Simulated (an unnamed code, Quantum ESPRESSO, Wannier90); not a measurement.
# straight chain of alternating Ga and As, spacing 2.38 Å: Wannier functions and conductance, part 4 of 4

How many channels does the wire offer, and does a small Wannier basis get them right? The wire: straight chain of alternating Ga and As, spacing 2.38 Å.

Quantum ESPRESSO 7.5 and Wannier90 3.1.0; plane-wave DFT, PBE, GBRV ultrasoft pseudopotentials; cross-check by the unnamed code with PAW datasets.

So far. Step 6 (Wannier functions and transport): Bands and channels are those of the Wannier model: bands that were not projected, and all outside the frozen window, are missing or only approximate. Step 6 (Wannier functions and transport): At least 1 of the functions sits far from every atom, off the bonds: the outer window has let in states of the vacuum, so the basis is not the atomic one that was projected.

**9. Localisation, bands and conductance, with dis_win_max − E_F = 4.0**

Level of this step: maximally localised Wannier functions and ballistic conductance; plane-wave DFT, PBE, GBRV ultrasoft pseudopotentials (Wannier90).

A sensitivity test on the input.

File wan_w.win:

```
num_wann = 8
num_bands = 26
num_iter = 200
num_print_cycles = 20
conv_tol = 1e-8
conv_window = 5
guiding_centres = true
dis_num_iter = 1500
dis_conv_tol = 1e-8
dis_win_min = -14.3642
dis_win_max = 0.6358
dis_froz_max = -1.8642
search_shells = 120
fermi_energy = -3.3642

transport = true
transport_mode = bulk
one_dim_axis = z
dist_cutoff = 18.95
dist_cutoff_mode = one_dim
tran_win_min = -4.0
tran_win_max = 2.0
tran_energy_step = 0.02

bands_plot = true
bands_num_points = 96
begin kpoint_path
G 0.0 0.0 0.0 Z 0.0 0.0 0.5
end kpoint_path

begin projections
Ga:s;p
As:s;p
end projections

begin unit_cell_cart
ang
  8.0000000000 0.0000000000 0.0000000000
  0.0000000000 8.0000000000 0.0000000000
  0.0000000000 0.0000000000 4.7634000000
end unit_cell_cart

begin atoms_frac
  Ga 0.0000000000 0.0000000000 0.0000000000
  As 0.0000000000 0.0000000000 0.5000000000
end atoms_frac

mp_grid = 1 1 8
begin kpoints
  0.0 0.0 0.0000000000
  0.0 0.0 0.1250000000
  0.0 0.0 0.2500000000
  0.0 0.0 0.3750000000
  0.0 0.0 0.5000000000
  0.0 0.0 0.6250000000
  0.0 0.0 0.7500000000
  0.0 0.0 0.8750000000
end kpoints
```

Run with:

```sh
OMP_NUM_THREADS=1 wannier90.x wan_w > wan_w.run.log
```

Numbers of over 12 decimals in the logs are rounded to 6 here.

What it wrote:

```text
[banner, memory and clock lines left out]
+---------------------------------------------------+
             |                                                   |
             |                   WANNIER90                       |
             |                                                   |
             +---------------------------------------------------+
             |                                                   |
             |        Welcome to the Maximally-Localized         |
             |        Generalized Wannier Functions code         |
[...]
|  Wannier90 Developer Group:                       |
             |    Giovanni Pizzi    (EPFL)                       |
             |    Valerio Vitale    (Cambridge)                  |
             |    David Vanderbilt  (Rutgers University)         |
             |    Nicola Marzari    (EPFL)                       |
             |    Ivo Souza         (Universidad del Pais Vasco) |
             |    Arash A. Mostofi  (Imperial College London)    |
             |    Jonathan R. Yates (University of Oxford)       |
[...]
|  For the full list of Wannier90 3.x authors,      |
             |  please check the code documentation and the      |
             |  README on the GitHub page of the code            |
[...]
|  [ref] "Wannier90 as a community code:            |
             |        new features and applications",            |
             |        165902 (2020).                             |
[...]
|  in any publications arising from the use of      |
[...]
|  [ref] "Maximally Localized Generalised Wannier   |
             |         Functions for Composite Energy Bands"     |
             |         N. Marzari and D. Vanderbilt              |
             |         Phys. Rev. B 56 12847 (1997)              |
[...]
|  [ref] "Maximally Localized Wannier Functions     |
             |         for Entangled Energy Bands"               |
             |         I. Souza, N. Marzari and D. Vanderbilt    |
             |         Phys. Rev. B 65 035109 (2001)             |
[...]
| Copyright (c) 1996-2020                           |
             |        The Wannier90 Developer Group and          |
             |        individual contributors                    |
[...]
|      Release: 3.1.0        5th March    2020      |
[...]
| This program is free software; you can            |
             | redistribute it and/or modify it under the terms  |
             | of the GNU General Public License as published by |
             | the Free Software Foundation; either version 2 of |
[...]
|                        Shell   # Nearest-Neighbours                        |
 |                        -----   --------------------                        |
 |                          1               2                                 |
 |                          5               4                                 |
[...]
| Completeness relation is fully satisfied [Eq. (B1), PRB 56, 12847 (1997)]  |
[...]
|                  b_k Vectors (Ang^-1) and Weights (Ang^2)                  |
 |                  ----------------------------------------                  |
 |            No.         b_k(x)      b_k(y)      b_k(z)        w_b           |
 |            ---        --------------------------------     --------        |
 |             1         0.000000    0.000000    0.164882    18.391805        |
 |             2         0.000000    0.000000   -0.164882    18.391805        |
 |             3         0.785398    0.000000    0.000000     0.810569        |
 |             4         0.000000    0.785398    0.000000     0.810569        |
 |             5         0.000000   -0.785398    0.000000     0.810569        |
 |             6        -0.785398    0.000000    0.000000     0.810569        |
[...]
|                           b_k Directions (Ang^-1)                          |
 |                           -----------------------                          |
 |            No.           x           y           z                         |
 |            ---        --------------------------------                     |
 |             1         0.000000    0.000000    0.164882                     |
 |             2         0.785398    0.000000    0.000000                     |
 |             3         0.000000    0.785398    0.000000                     |
[...]
 *============================================================================*

 Starting a new Wannier90 calculation ...

 Reading overlaps from wan_w.mmn    :  Created on   at 18:40:48

 Reading projections from wan_w.amn :  Created on   at 18:40:46

 *------------------------------- DISENTANGLE --------------------------------*
 +----------------------------------------------------------------------------+
 |                              Energy  Windows                               |
 |                              ---------------                               |
 |                   Outer:  -14.36420  to    0.63580  (eV)                   |
 |                   Inner:  -14.36420  to   -1.86420  (eV)                   |
 +----------------------------------------------------------------------------+
 Error at k-point    1 ndimwin  6 num_wann  8
 Exiting.......
 dis_windows: Energy window contains fewer states than number of target WFs
[the rest left out]
[key lines of the parts left out:]
|  Fermi energy (eV)                         :            -3.364             |
```

The program refused the input before any cycle.

The outer window must hold at least num_wann states at every k: widen it, with enough bands computed to fill it.

**10. The same in the unnamed code**

A second code with its own PAW datasets, on the same atoms.

Level of this step: plane-wave DFT, PBE, unnamed-code PAW (unnamed code).

File input.yaml:

```yaml
crystal:
  lattice:
    - [8.0, 0.0, 0.0]
    - [0.0, 8.0, 0.0]
    - [0.0, 0.0, 4.7634]
  atoms:
    - { symbol: Ga, position: [0.0, 0.0, 0.0] }
    - { symbol: As, position: [0.0, 0.0, 0.5] }
kpoints:
  mp_grid: { grid: [1, 1, 16] }
hamiltonian:
  xc: pbe
scf:
  occupations: { method: fermi_dirac, width: 0.05 }
  convergence: { dr2_threshold: 1.0e-08 }
output:
  transmission:
    leads: [[0, 0]]
    e_range: [-4.0, 2.0]
    de: 0.05
    kmesh: [1, 1]
    reduced_basis: true
```

Run with:

```sh
dft run input.yaml --threads 2 --pin off --max-ram 4096MiB --backend cpu --events-out ev --progress --plain --runs-dir out
```

What it wrote:

```text
Engine: dft, aarch64-unknown-linux-gnu
Pseudopotentials: kind: paw
Pseudopotential: Ga, paw, valence charge 13, recommended cutoff 420 eV (normal), Ga.paw
Pseudopotential: As, paw, valence charge 15, recommended cutoff 420 eV (normal), As.paw
Functional definition: PBE
  parameter kappa = 0.804
  parameter beta = 0.066725
  exchange = pbe_x(kappa = kappa, mu = beta*pi^2/3)
  correlation = pbe_c(beta = beta)
Crystal: 2 atoms, lattice volume = 304.858 Å³
Basis set: ecut = 420 eV, 5943 PW (Γ)
Bands: 18, of which v1, the nominal top of the filled ones, is band 14 counted from 1 (13 counted from 0)
Symmetry: 16 space group operations
Space group: P4/mmm (ITA 123), of the structure as read, at distance tolerance 6.7e-5 Å
k-points: 9 of 16
Non-local potential: Ga, projectors of the file, l = 0: 2, l = 1: 2, l = 2: 3, l = 3: 1
Non-local potential: As, projectors of the file, l = 0: 2, l = 1: 2, l = 2: 3, l = 3: 1
PAW form: soft (Blöchl's): semilocal exchange-correlation on the pseudo side does not see the compensation charge
PAW one-centre angular grid: Ga, 590 points (default); XC on 64 Gauss nodes
PAW one-centre angular grid: As, 590 points (default); XC on 64 Gauss nodes
Initial density: superposition of atomic densities (neutral atoms: chi_scale 0, normalization atom), corrected by the library's trained network
Initial wavefunctions: pseudopotential atomic-orbital guess
Functional: x = pbe(κ = 0.804, μ = 0.219515), c = pbe(β = 0.066725)
SCF iter   1: F=—  HF=-8637.003800 eV  |F-HF|=—  |Δ(HF+E_count)|=         —  Δρ=4.14e-3  dr2=7.05e-2  ethr=1.77e-3  ⟨swp⟩=6.0  Hψ=796  notcnv=0
preconditioner: auto → LDOS  [insulator: Δε(μ)=0.156 eV  Ē_g=13.133 eV  σ=0.050 eV  W_gap=0.61  n_scr=38 (ndim 8)  ℏωp=9.0 eV  f_vac=0.713  D(μ)=3.45/eV (n_scr^D=10)  ε∞_Penn≈1.5  β→1.0]
SCF iter   2: F=—  HF=-8636.981483 eV  |F-HF|=—  |Δ(HF+E_count)|=   2.23e-2  Δρ=1.38e-3  dr2=3.62e-3  ethr=2.52e-4  ⟨swp⟩=3.1  Hψ=325  notcnv=0
SCF iter   3: F=—  HF=-8636.983621 eV  |F-HF|=—  |Δ(HF+E_count)|=   2.14e-3  Δρ=7.05e-4  dr2=1.02e-3  ethr=1.29e-5  ⟨swp⟩=2.0  Hψ=295  notcnv=0
SCF iter   4: F=—  HF=-8636.983080 eV  |F-HF|=—  |Δ(HF+E_count)|=   5.41e-4  Δρ=1.87e-4  dr2=1.10e-4  ethr=3.63e-6  ⟨swp⟩=2.3  Hψ=285  notcnv=0
SCF iter   5: F=—  HF=-8636.983109 eV  |F-HF|=—  |Δ(HF+E_count)|=   2.83e-5  Δρ=7.45e-5  dr2=2.12e-5  ethr=3.95e-7  ⟨swp⟩=2.1  Hψ=256  notcnv=0
SCF iter   6: F=—  HF=-8636.983106 eV  |F-HF|=—  |Δ(HF+E_count)|=   2.96e-6  Δρ=2.09e-5  dr2=1.40e-6  ethr=7.58e-8  ⟨swp⟩=2.0  Hψ=287  notcnv=0
SCF iter   7: F=—  HF=-8636.983129 eV  |F-HF|=—  |Δ(HF+E_count)|=   2.39e-5  Δρ=3.97e-6  dr2=4.92e-8  ethr=4.98e-9  ⟨swp⟩=2.0  Hψ=265  notcnv=0
SCF iter   8: F=-8636.983130 eV  HF=-8636.983130 eV  |F-HF|=1.00e-9  |Δ(HF+E_count)|=   1.54e-7  Δρ=4.88e-7  dr2=7.88e-10  ethr=3.57e-11  ⟨swp⟩=5.6  Hψ=591  notcnv=0
SCF 1 converged in 8 iterations: F = -8636.983130 eV  dr2 = 7.88e-10
  greatest PAW one-centre occupation: 0.999 electrons in one spin orbital (limit 2), on the As atom at site 1 (counted from 0), in its partial waves of l = 2
transmission: 6 of 36 steps passed
transmission: 12 of 36 steps passed
[...]
transmission: 36 of 36 steps passed
SCF converged after 8 iterations
Free energy (F): -8636.983130 eV
Harris-Foulkes:  -8636.983130 eV  (|F-HF|=1.00e-9)
Internal energy: -8636.953666 eV  (E = F + TS)
E sigma→0 (E₀):  -8636.968398 eV
Entropy (-TS):   -0.029464 eV (-14.732 meV/atom)
Fermi energy:    -3.250134 eV
--- Per-component energies (eV) ---
  E_band       = -618.718879
  E_kinetic    = 214.181994
  E_local      = -7959.665913  (includes V_loc(G=0)·N_el)
  E_nonlocal   = -249.150233
  E_hartree    = 3840.241514
  E_xc         = -145.466228
  E_vxc        = -132.852062  (∫ρ·V_xc dr)
  E_paw        = -3819.546621  (= ΣΔE_a)
  E_vpaw       = -171.717049  (= ΣTr[D̂ρ^β])
  E_aug_tail   = -0.000115  (compensation charges beyond the density's cutoff)
  E_ewald      = -517.548062
  E_smearing   = -0.029464  (= −TS)
  E_closure    = 0.000000  (closes the sum)
  Σ components = -8636.983130   (vs F -8636.983130, Δ=0.00e0)
--- Band table (eV; the first three rows and the last of 9) ---
  k-point 0: bands = [... 10 lower, -13.3115, -6.1385, -5.4103, -4.0892, -4.0892, 0.6975, 1.4395, 1.4395]
  k-point 1: bands = [... 10 lower, -13.3018, -6.6183, -4.8665, -4.0656, -4.0656, 0.7233, 1.3030, 1.3030]
  k-point 2: bands = [... 10 lower, -13.2732, -7.2754, -4.0168, -3.9957, -3.9957, 0.8009, 0.9533, 0.9533]
  k-point 8: bands = [... 10 lower, -12.9853, -9.4521, -3.1393, -3.1393, -1.2350, -1.2350, 1.4258, 2.2021]
--- Transmission ---
  basis      : 561 plane waves across, 6 finite elements along
  points     : 1, standing for a mesh of 1 x 1
  energies   : 121 from -4.000000 to 2.000000 eV about the Fermi level, 0.050000 eV apart; the leads are filled to 0.000000 eV, and channels, transmission and decay are at 0.000000 eV
  crystal 0  : Ga1As1, at the sites [0, 0], period 4.7634 Å: whole cells are its period
    offset         : up to 0.0000 Å between an atom of the period and one for which it stands
    channels       : 3.000000e0 a spin
    conductance    : none, the energies end too early or step too widely for 300 K: set another output.transmission.e_range or a lower de, or, where they end at an eighth of basis.ecutwfc, a higher one
```

Wall time 23 s (2 threads); peak memory 0.49 GiB; 46 s of CPU time.

Numbers from this step:

```
free energy                                : -8636.9831 eV
energy at zero smearing                    : -8636.9684 eV
smearing term TS                           : 0.02946 eV
Fermi energy                               : -3.250 eV
symmetry operations                        : 16
lead channels at the Fermi level, one spin : 3
```

Per spin. Open channels against energy, zero at the Fermi level:

| energy (eV) | open channels |
| --- | --- |
| -4.000 | 1 |
| -3.500 | 1 |
| -3.000 | 1 |
| -2.500 | 0 |
| -2.000 | 1 |
| -1.500 | 1 |
| -1.000 | 1 |
| -0.500 | 3 |
| 0.000 | 3 |
| 0.500 | 1 |
| 1.000 | 1 |
| 1.500 | 1 |
| 2.000 | 1 |

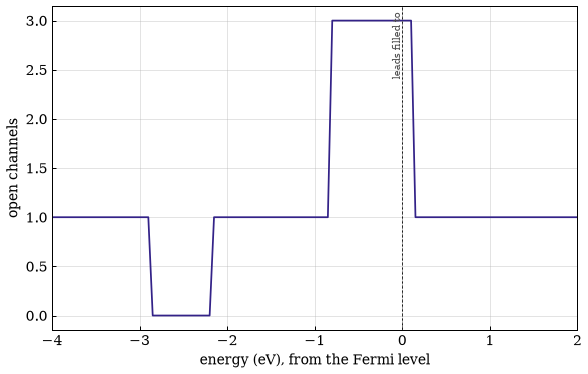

Open channels, plotted against energy.

**11. By hand**

3 channels × 77.48 µS = 232 µS, a two-terminal resistance of 12.906/3 = 4.30 kΩ whatever the wire's length, as long as nothing scatters.

**12. What came out**

| Item | Value |
| --- | --- |
| open channels at the Fermi level, per spin | 3 |
| total spread | 16.8 Å² |
| gauge-invariant spread | 14.3 Å² |
| largest band misfit in the frozen window | 0.0443 eV |
| channels at the Fermi level by the unnamed code | 3 |

**Reading.** The wire offers 3 channels per spin at the Fermi level. Between -4 and 1.5 eV the channel count from Wannier functions equals that from the unnamed code's layer matching at 97 % of the energies; outside the frozen window the Wannier bands are not held to the plane-wave ones. Each plane-wave level in the frozen window has a Wannier level within 0.05 eV; this test doesn't see extra bands that a model may add. At least one function lies in the vacuum, so the spreads don't describe atomic orbitals, though the frozen bands are still reproduced. The wire is perfect, so the conductance only counts bands: each channel, with its partner of the other spin, carries G₀ = 2e²/h. It was run without spin polarisation, which was not tested.

[Logs are printed without paths, hosts, clocks, repeated set-up lines and the standing remarks that a program may print on its own settings, such as how far it seeks lower states.]

[Hosts, paths, dates, database ids (printed as entryN), source tags and the programs' standing remarks are cut or masked in the printed files.]

[Maps of the electrostatic potential energy from the unnamed code leave out the sawtooth potential of an applied field or a dipole correction, so their vacuum need not be flat; planar profiles and work functions include it.]
